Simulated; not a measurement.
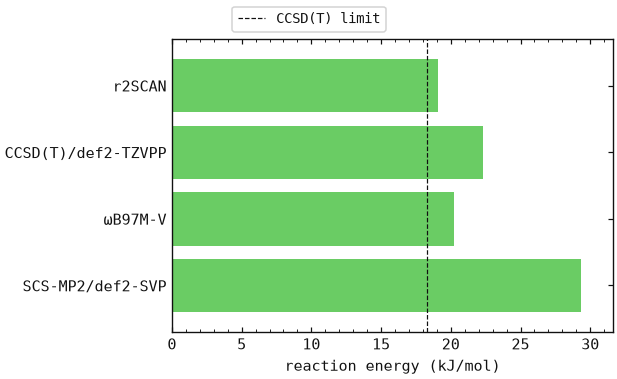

Electronic reaction energy of BNH₄O₂ (NB(O)O) + HCl (Cl) → BNH₃OCl (NB(O)Cl) + H₂O (O) (SMILES in brackets) at several levels (functionals in def2-TZVPP unless a basis is named), isolated molecules at PBE0-D4 triple-zeta geometries, minima by their frequencies, no zero-point or thermal terms. The line is frozen-core CCSD(T) at the basis limit (MP2 extrapolated from triple and quadruple zeta, plus CCSD(T) less MP2 in a smaller set). No dispersion term is added to r2SCAN. The distance of CCSD(T)/def2-TZVPP and SCS-MP2/def2-SVP to the limit includes basis error. The limit lies 4.0 kJ/mol from CCSD(T)/def2-TZVPP, so the line itself is uncertain by a part of that.

What range do the values span, the line included?

Answer. From 18.3 kJ/mol (CCSD(T) limit) to 29.3 kJ/mol (SCS-MP2/def2-SVP).

Which level comes closest to the line (CCSD(T) limit), and which misses most?

Answer. Closest r2SCAN (19.1 kJ/mol), against 18.3 kJ/mol; farthest SCS-MP2/def2-SVP (29.3 kJ/mol).
